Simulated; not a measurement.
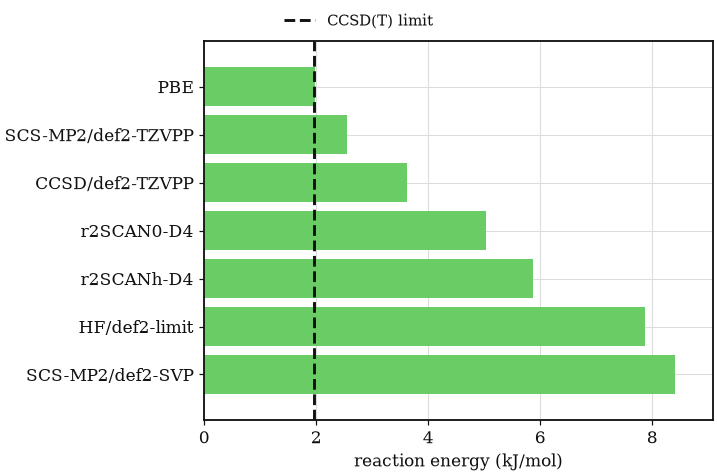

Electronic reaction energy of C₃H₆F₂O (CC(F)OCF) + BNH₄ (BN) → C₂H₇BFN (BNC(C)F) + CH₃FO (OCF) (SMILES in brackets) at several levels (functionals in def2-TZVPP unless a basis is named), isolated molecules at PBE0-D4 triple-zeta geometries, minima by their frequencies, no zero-point or thermal terms. The line is frozen-core CCSD(T) at the basis limit (MP2 extrapolated from triple and quadruple zeta, plus CCSD(T) less MP2 in a smaller set). No dispersion term is added to PBE. The distance of SCS-MP2/def2-TZVPP, CCSD/def2-TZVPP and SCS-MP2/def2-SVP to the limit includes basis error.

Q: What do zero-point energy and temperature add?

A: Zero-point change 1.5 kJ/mol; at 298.15 K and 1 bar the CCSD(T) limit plus thermal terms gives an enthalpy of reaction of 2.6 and a free energy of 0.8 kJ/mol (harmonic PBE0-D4 modes, ideal gas).

Q: Which level comes closest to the line (CCSD(T) limit), and which misses most?

A: Closest PBE (2.0 kJ/mol), against 2.0 kJ/mol; farthest SCS-MP2/def2-SVP (8.4 kJ/mol).

Caveats: one conformer of each flexible molecule.
